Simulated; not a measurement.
# AlF₂ (doublet): trial inputs and their diagnosis at angle F2–Al1–F3 = 107.5°

2 inputs are run for AlF₂ (doublet) as typed; the log has to tell whether the result can be used and what must change.

Computed with an electronic-structure code, Gaussian basis. Level: the settings change from run to run.

**1. What is computed**

The geometry derives from a PBE0/def2-TZVP stationary point (not a proven minimum). One angle is set to the value named; bond lengths are kept.

3 atoms, charge 0, spin multiplicity 2.

Atoms are counted from 1 here; the program's logs count them from 0.

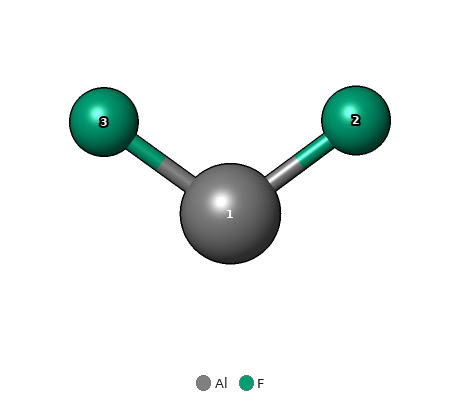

The geometry (aluminium grey, fluorine teal); atoms are numbered from 1 in the order of the file.

**2. Input 1**

in.yaml

```yaml
crystal:
  periodic: [false, false, false]
  atoms:
    - {symbol: Al, position_ang: [0.000000, -0.569325, 0.000000]}
    - {symbol: F, position_ang: [0.000000, 0.404278, -1.327828]}
    - {symbol: F, position_ang: [0.000000, 0.404278, 1.327828]}
basis:
  gaussian: {orbitals: cc-pVDZ}
magnetization: {spin_polarized: false, initial_magnetization: 1}
correlation: {method: fic_mrcisd_q, electrons: outside_noble_gas}
scf: {lower_state_search: off}
output: {forces: true}
```

Launch:

```
> dft run in.yaml --threads 1 --pin off --events-out ev --progress --plain --max-ram 2393MiB
```

Output:

```text
Error: this correlation method needs an active space: name one as the reference
```

Run time: 0.03 s. Hardware: 1 thread of Arm Neoverse N1, shared host.

What is wrong: The run was refused. This method needs an active space and has none. To mend it, add an active_space block.

**3. Input 2**

in.yaml

```yaml
crystal:
  periodic: [false, false, false]
  atoms:
    - {symbol: Al, position_ang: [0.000000, -0.569325, 0.000000]}
    - {symbol: F, position_ang: [0.000000, 0.404278, -1.327828]}
    - {symbol: F, position_ang: [0.000000, 0.404278, 1.327828]}
basis:
  gaussian: {orbitals: cc-pVDZ}
correlation: {method: fic_mrcisd_q, electrons: valence, active_space: {window: {electrons: 3, orbitals: 3}}}
magnetization: {spin_polarized: true, initial_magnetization: 1}
```

The command is unchanged.

Output:

```text
Error: invalid value for `correlation.active_space`: it starts from restricted Hartree–Fock orbitals; set hamiltonian.xc: hf without magnetization.spin_polarized
```

Wall time 0.03 s (1 thread of Arm Neoverse N1, shared host).

Diagnosis: The run was refused. An active space is asked on unrestricted orbitals. Fix: drop spin_polarized: true.

**4. How the runs ended**

| input | level | ended | cause | time |
| --- | --- | --- | --- | --- |
| 1 | 'fic_mrcisd_q'/cc-pVDZ | refused | this method needs an active space and has none | 0.03 s |
| 2 | MRCISD+Q(3,3)/cc-pVDZ | refused | an active space is asked on unrestricted orbitals | 0.03 s |

2 refused.
